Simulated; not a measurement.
**Single-point calculation, with input and output: GdN**

System: GdN (2 atoms in the cell).
Method: DFT PBE, scalar-relativistic, plane waves, PAW, spin-polarised.

It belongs to a series of runs on one base structure; here: the same without U. Figures and captions count atoms from 1; the log counts them from 0 in places.

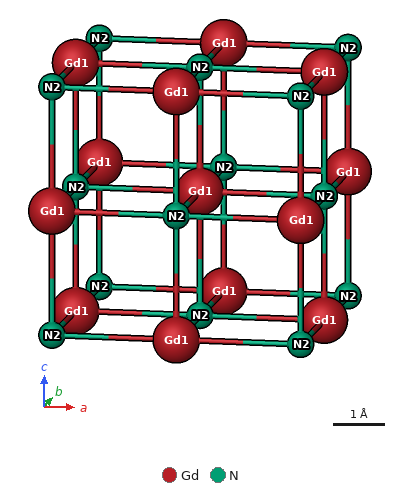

Figure 1. The input geometry (ball-and-stick view of the cell 4 times as large as that of the calculation, set on its symmetry axes, seen slightly off an axis; atoms are numbered from 1 in the order of the input).

### The input
```yaml
crystal:
  lattice:
    - [0.0, 2.4994985661, 2.4994985661]
    - [2.4994985661, 0.0, 2.4994985661]
    - [2.4994985661, 2.4994985661, 0.0]
  atoms:
    - { symbol: Gd, position: [0.5, 0.5, 0.5], spin: 7.0 }
    - { symbol: "N", position: [0.0, 0.0, 0.0] }
basis:
  ecutwfc: 420
  ecutrho_ratio: 4
kpoints:
  mp_grid: { grid: [6, 6, 6] }
hamiltonian:
  xc: pbe
scf:
  occupations: { method: gaussian, width: 0.05 }
output:
  forces: true
  stress: true
  eigenvalues: true
  populations: true
  hubbard: { sites: [{ species: Gd, l: f }] }
  write_density: true
  write_potential: true
  elf: true
  volumetric_format: npy
magnetization:
  spin_polarized: true
```

Run on 4 threads of Arm Neoverse V1, 24 GiB of memory available, shared host.

Launch command:
```bash
dft run input.yaml --threads 4 --pin off --max-ram 6144MiB --backend cpu --events-out ev --progress --plain --runs-dir out
```

### What the program printed
```
Gd: projections on atomic orbitals take those of the free atom [Kr 4d10] 4f7 5s2 5p6 5d1 6s2, of charge +0.00 (hamiltonian.pseudopotentials.projection_atoms); the dataset's partial waves leave at most 2.5e-4 of an orbital's norm unspanned inside its sphere
Engine: dft, aarch64-unknown-linux-gnu
Pseudopotentials: kind: paw
Pseudopotential: Gd, paw, valence charge 18, recommended cutoff 420 eV (normal), Gd.paw
Pseudopotential: N, paw, valence charge 5, recommended cutoff 420 eV (normal), N.paw
Functional definition: PBE
  parameter kappa = 0.804
  parameter beta = 0.06672455060314922
  exchange = pbe_x(kappa = kappa, mu = beta*pi^2/3)
  correlation = pbe_c(beta = beta)
Crystal: 2 atoms, lattice volume = 31.231 Å³
Basis set: ecut = 420 eV, 609 PW (Γ), exchange–correlation on 48×48×48 points (8 copies of the dense FFT grid, shifted against one another)
Bands: 19, of which v1, the nominal top of the filled ones, is band 12 counted from 1 (11 counted from 0)
Symmetry: 48 space group operations
Space group: Fm-3m (ITA 225), of the structure as read, at distance tolerance 3.1e-5 Å
Magnetic group: BNS 225.116 (UNI 1618), of the structure as read, at distance tolerance 3.1e-5 Å
k-points: 16 of 216
Non-local potential: Gd, projectors of the file, l = 0: 3, l = 1: 2, l = 2: 2, l = 3: 3
Non-local potential: N, projectors of the file, l = 0: 2, l = 1: 2, l = 2: 1
PAW form: soft (Blöchl's): semilocal exchange-correlation on the pseudo side does not see the compensation charge
PAW one-centre angular grid: Gd, 590 points (default); XC on 64 Gauss nodes
PAW one-centre angular grid: N, 110 points (default); XC on 64 Gauss nodes
Initial density: superposition of atomic densities (chi_scale 0.1, normalization cell, long waves kept (reshape's long-wave potential 0.00 eV rms))
Starting moments: Σ|m| = 7 μB on 1 of 2 sites
Initial wavefunctions: pseudopotential atomic-orbital guess
Functional: x = pbe(κ = 0.804, μ = 0.2195149727645171), c = pbe(β = 0.06672455060314922)
iter 1 solved again at ethr=2.35e-3 eV; its pass at ethr=3.10e-3 eV (dr2=5.41e-1 eV) is discarded
SCF iter   1: F=—  HF=-9718.978934 eV  |F-HF|=—  |Δ(HF+E_count)|=         —  Δρ=4.16e-2 (↑2.82e-2 ↓4.16e-2)  dr2=5.40e-1  dr2_m=2.20e-1  M=7.000 μB ∫|m|=7.017 μB  β_m=0.30  ethr=2.35e-3  ⟨swp⟩=1.0  Hψ=3359  notcnv=0
Mixer restart at iter 1: flushing history
preconditioner: auto → Kerker (q_TF=auto, 2.593 Å⁻¹)  [metal: Δε(μ)=0.026 eV  Ē_g=12.232 eV  σ=0.050 eV  W_gap=0.29  n_scr=14 (ndim 8)  ℏωp=30.4 eV  f_vac=0.000  D(μ)=0.29/eV (n_scr^D=0)]
spin=Collinear: Kerker preconditioning applied to the charge; magnetization (m = ρ↑ − ρ↓) channel mixes plain (no charge-response kernel on spin).
SCF iter   2: F=—  HF=-9719.080736 eV  |F-HF|=—  |Δ(HF+E_count)|=   1.02e-1  Δρ=3.29e-2 (↑2.09e-2 ↓3.29e-2)  dr2=2.88e-1  dr2_m=1.28e-1  M=7.000 μB ∫|m|=7.045 μB  β_m=0.65  ethr=2.35e-3  ⟨swp⟩=1.5  Hψ=712  notcnv=0
preconditioner: auto → none  [insulator: Δε(μ)=0.229 eV  Ē_g=12.247 eV  σ=0.050 eV  W_gap=1.00  n_scr=14 (ndim 8)  ℏωp=30.4 eV  f_vac=0.000  D(μ)=0.00/eV (n_scr^D=0)  ε∞_Penn≈7.2]
SCF iter   3: F=—  HF=-9719.373034 eV  |F-HF|=—  |Δ(HF+E_count)|=   2.92e-1  Δρ=1.35e-2 (↑1.04e-2 ↓1.35e-2)  dr2=2.32e-1  dr2_m=2.69e-3  M=7.000 μB ∫|m|=7.132 μB  β_m=0.53  ethr=1.25e-3  ⟨swp⟩=2.1  Hψ=1026  notcnv=0
SCF iter   4: F=—  HF=-9719.344226 eV  |F-HF|=—  |Δ(HF+E_count)|=   2.88e-2  Δρ=3.58e-3 (↑3.58e-3 ↓2.41e-3)  dr2=9.40e-3  dr2_m=4.65e-4  M=7.000 μB ∫|m|=7.150 μB  β_m=0.51  ethr=1.01e-3  ⟨swp⟩=2.1  Hψ=1032  notcnv=0
SCF iter   5: F=—  HF=-9719.343806 eV  |F-HF|=—  |Δ(HF+E_count)|=   4.20e-4  Δρ=1.52e-3 (↑1.52e-3 ↓7.01e-4)  dr2=4.07e-4  dr2_m=2.63e-4  M=7.000 μB ∫|m|=7.159 μB  β_m=0.52  ethr=4.09e-5  ⟨swp⟩=2.3  Hψ=1073  notcnv=0
SCF iter   6: F=—  HF=-9719.344512 eV  |F-HF|=—  |Δ(HF+E_count)|=   7.06e-4  Δρ=7.37e-4 (↑5.60e-4 ↓7.37e-4)  dr2=6.93e-5  dr2_m=9.99e-5  M=7.000 μB ∫|m|=7.165 μB  β_m=0.74  ethr=1.77e-6  ⟨swp⟩=2.0  Hψ=1066  notcnv=0
SCF iter   7: F=—  HF=-9719.344926 eV  |F-HF|=—  |Δ(HF+E_count)|=         —  Δρ=3.12e-4 (↑2.40e-4 ↓3.12e-4)  dr2=1.94e-6  dr2_m=2.15e-5  M=7.000 μB ∫|m|=7.175 μB  β_m=0.74  ethr=3.01e-7  ⟨swp⟩=2.2  Hψ=1015  notcnv=0
Mixer restart at iter 7: flushing history
SCF iter   8: F=—  HF=-9719.344940 eV  |F-HF|=—  |Δ(HF+E_count)|=   1.40e-5  Δρ=2.00e-4 (↑2.00e-4 ↓1.01e-4)  dr2=4.02e-6  dr2_m=6.41e-6  M=7.000 μB ∫|m|=7.177 μB  β_m=0.87  ethr=8.42e-9  ⟨swp⟩=2.5  Hψ=1088  notcnv=0
SCF iter   9: F=—  HF=-9719.344945 eV  |F-HF|=—  |Δ(HF+E_count)|=   5.25e-6  Δρ=1.45e-4 (↑3.88e-5 ↓1.45e-4)  dr2=9.14e-6  dr2_m=1.25e-6  M=7.000 μB ∫|m|=7.178 μB  β_m=0.79  ethr=8.42e-9  ⟨swp⟩=3.1  Hψ=1077  notcnv=0
SCF iter  10: F=—  HF=-9719.344946 eV  |F-HF|=—  |Δ(HF+E_count)|=   9.41e-7  Δρ=9.66e-6 (↑9.66e-6 ↓6.90e-6)  dr2=7.40e-8  dr2_m=4.04e-9  M=7.000 μB ∫|m|=7.179 μB  β_m=0.81  ethr=8.42e-9  ⟨swp⟩=2.4  Hψ=995  notcnv=0
SCF iter  11: F=-9719.344946 eV  HF=-9719.344946 eV  |F-HF|=4.52e-8  |Δ(HF+E_count)|=   9.28e-8  Δρ=5.86e-6 (↑5.86e-6 ↓4.53e-6)  dr2=2.85e-8  dr2_m=3.99e-10  M=7.000 μB ∫|m|=7.179 μB  ethr=3.22e-10  ⟨swp⟩=6.6  Hψ=3663  notcnv=0
SCF 1 converged in 11 iterations: F = -9719.344946 eV  dr2 = 2.85e-8
  greatest PAW one-centre occupation: 0.999 electrons in one spin orbital (limit 2), on the Gd atom at site 0 (counted from 0), in its partial waves of l = 0
```

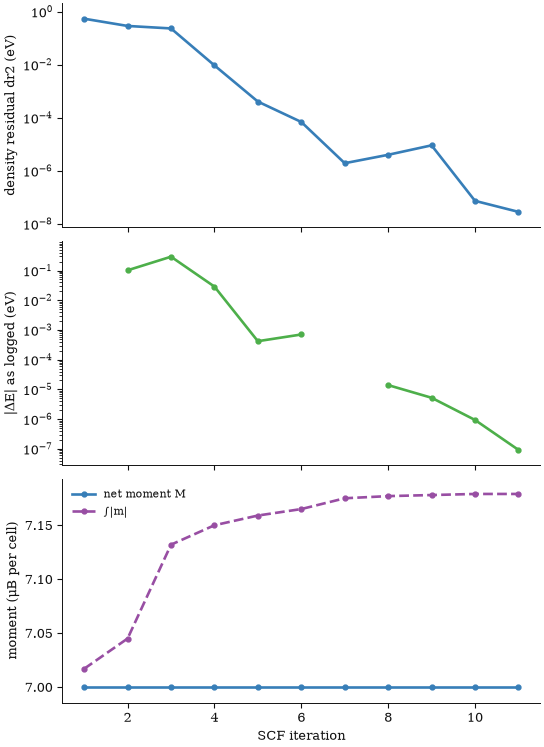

Figure 2. Convergence of the self-consistent field: density residual dr2, size of the energy change and magnetic moment against the SCF iteration. The residual falls unevenly and jumps up by a factor of two or more 2 times on the way down. The net moment stays at 7.0 μB per cell.

```
SCF converged after 11 iterations
Magnetization: 7.0000 μB (15.0000 up, 8.0000 down)
Absolute magnetization: 7.1793 μB (∫|ρ↑−ρ↓|, with the PAW one-centre terms)
Spin contamination: 0.0242 ħ² per cell (⟨S²⟩ above its minimum at these occupations)
Per-site moments (μB) at R_I (Å): [(6.865041738312928, 1.0310431585162503), (-0.0871271995980517, 1.0310431585162503)]
Free energy (F): -9719.344946 eV
Harris-Foulkes:  -9719.344946 eV  (|F-HF|=4.52e-8)
Internal energy: -9719.344946 eV  (E = F + TS)
E sigma→0 (E₀):  -9719.344946 eV
Entropy (-TS):   -0.000000 eV (-0.000 meV/atom)
Fermi energy:    14.345998 eV
--- Per-component energies (eV) ---
  E_band       = 67.321404
  E_kinetic    = 535.154518
  E_local      = -1910.519803  (includes V_loc(G=0)·N_el)
  E_nonlocal   = 331.573675
  E_hartree    = 782.166764
  E_xc         = -295.736017
  E_vxc        = -332.382080  (∫ρ·V_xc dr)
  E_paw        = -6574.901909  (= ΣΔE_a)
  E_vpaw       = -120.846719  (= ΣTr[D̂ρ^β])
  E_aug_tail   = 0.000092  (compensation charges beyond the density's cutoff)
  E_ewald      = -2587.082266
  E_smearing   = -0.000000  (= −TS)
  E_closure    = 0.000000  (closes the sum)
  Σ components = -9719.344946   (vs F -9719.344946, Δ=0.00e0)
--- Forces (eV/Å), atoms counted from 1 ---
  atom   1  Gd     0.00000000    -0.00000000     0.00000000
  atom   2  N     -0.00000000     0.00000000     0.00000000
  max |Σ_I F_I| component: 6.75e-29 eV/Å
--- Stress (GPa, compression-positive) ---
       -1.149872      -0.000000      -0.000000
        0.000000      -1.149872       0.000000
       -0.000000       0.000000      -1.149872
  P = ⅓ Tr σ = -1.1499 GPa (-11.499 kbar)
--- Band table (eV; the first three rows and the last of 32) ---
  k-point 0 ↑: bands = ["-29.3583", "-6.4059", "-6.4059", "-6.4059", "1.3606", "10.8614", "10.8614", "10.8614", "11.0339", "11.2695", "11.2695", "11.2695", "14.6480", "14.6480", "14.6480", "16.8627", "16.8627", "16.8627", "17.5578"]
  k-point 1 ↑: bands = ["-29.3362", "-6.7206", "-6.4288", "-6.4288", "1.8010", "10.7754", "10.8995", "10.8995", "11.0560", "11.2299", "11.2299", "11.2709", "13.1660", "13.7007", "13.7007", "17.1924", "17.5604", "17.5604", "19.0533"]
  k-point 2 ↑: bands = ["-29.2918", "-7.2775", "-6.4739", "-6.4739", "2.6379", "10.4311", "11.0365", "11.0365", "11.1061", "11.1688", "11.1688", "11.2736", "11.6284", "12.4392", "12.4392", "18.2121", "19.1331", "19.1331", "20.9376"]
  k-point 15 ↓: bands = ["-26.1749", "-5.0424", "-4.7147", "-4.6588", "2.1091", "12.3464", "13.1113", "13.1217", "15.7861", "16.2636", "16.3647", "16.3984", "16.4553", "16.4603", "16.6630", "17.6196", "20.4530", "21.9849", "23.2161"]
--- Löwdin populations: 2 sites ---
  site symbol       q [e]    m [muB]
     0     Gd     17.2925     7.0937
     1      N      5.6702    -0.0949
  spilling = 0.001620 (of n_electrons = 23.000000)
--- Occupation matrices: 1 shell (Löwdin-built; ε = 2.00e-2, provisional) ---
  Gd0 f_4F: site group Oh (m-3m)
  Gd0 f_4F up     Tr n = 6.9858  λ = 0.997 0.997 0.997 0.999 0.999 0.999 0.999  [7× z3 0.14 (T1u 0.43) T1u(0.43)]
  Gd0 f_4F dn     Tr n = 0.1216  λ = 0.001 0.011 0.011 0.011 0.030 0.030 0.030  [7× z3 0.14 (T1u 0.43) T1u(0.43)]
  Tr n, λ and their labels are of the run-group-symmetrised matrices; stabiliser: 48 of 96 elements of G0×{1,Θ} (closed), max defect 3.9e-15 at τ = 4.2e-3
```

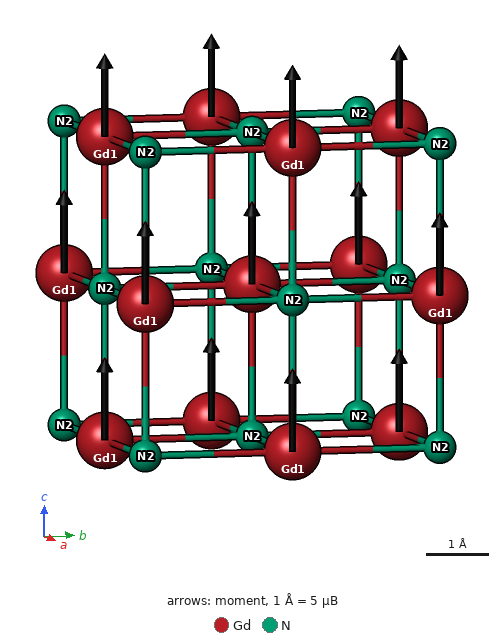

Figure 3. Magnetic moments of the sites as black arrows (ball-and-stick view of the cell 4 times as large as that of the calculation, set on its symmetry axes, seen slightly off an axis; atoms are numbered from 1 in the order of the input); small moments hardly show. The run is collinear, so the axis drawn is arbitrary. Site moments: Gd1 (6.87 μB); N2 (−0.09 μB). They are counted near the atoms and needn't add up to the moment of the cell.

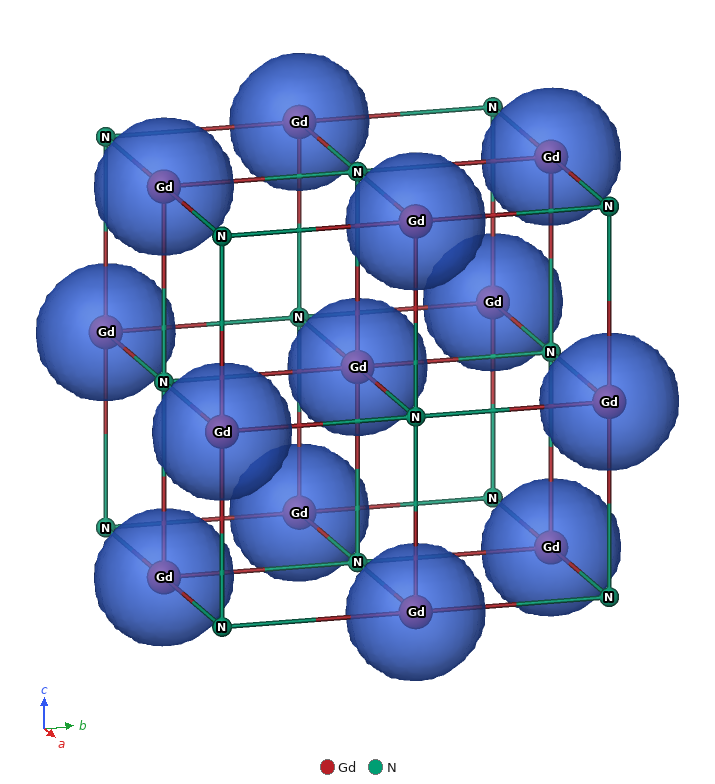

Figure 4. Isosurface of the spin density at +0.3 e/Å³ (blue), seen slightly off an axis. Sticks mark near contacts. The outline is the cell set on symmetry axes. The cell of the calculation (2 atoms) carries 7.0 μB net. The fields are those of the smooth PAW valence density.

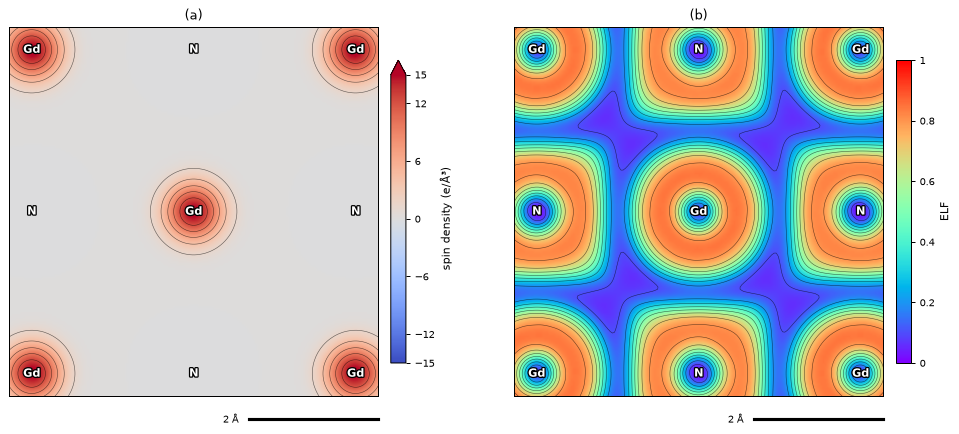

Figure 5. (a) spin density (up minus down); (b) ELF on the (100) plane of the conventional cell. Gd–N (2.50 Å): the ELF peaks at about 0.80 in the valence shell of N, 0.7 Å from its nucleus, and drops to about 0.15 between the two atoms; no shared pair; the contact is polar. The strong features right at Gd lie inside the PAW spheres (semicore, d or f shells) and say nothing about bonding. The cell of the calculation (2 atoms) carries 7.0 μB net.

### Key numbers

- outcome: converged
- space group (tolerance 0.01 Å): Fm-3m (225)
- electrons treated: 23
- free energy: −9719.3449 eV
- Fermi energy: 14.346 eV
- gap on the k-point mesh: none (metallic)
- net moment of the cell: 7.00 μB
- integrated absolute moment: 7.18 μB
- pressure: −1.15 GPa
- largest force (length of the vector): under 0.001 eV/Å
- wall time: 1.2 s (CPU time 3.2 s)
- peak memory: 0.35 GiB

### Notes

Warnings of the run: the state was not tested for a lower one.
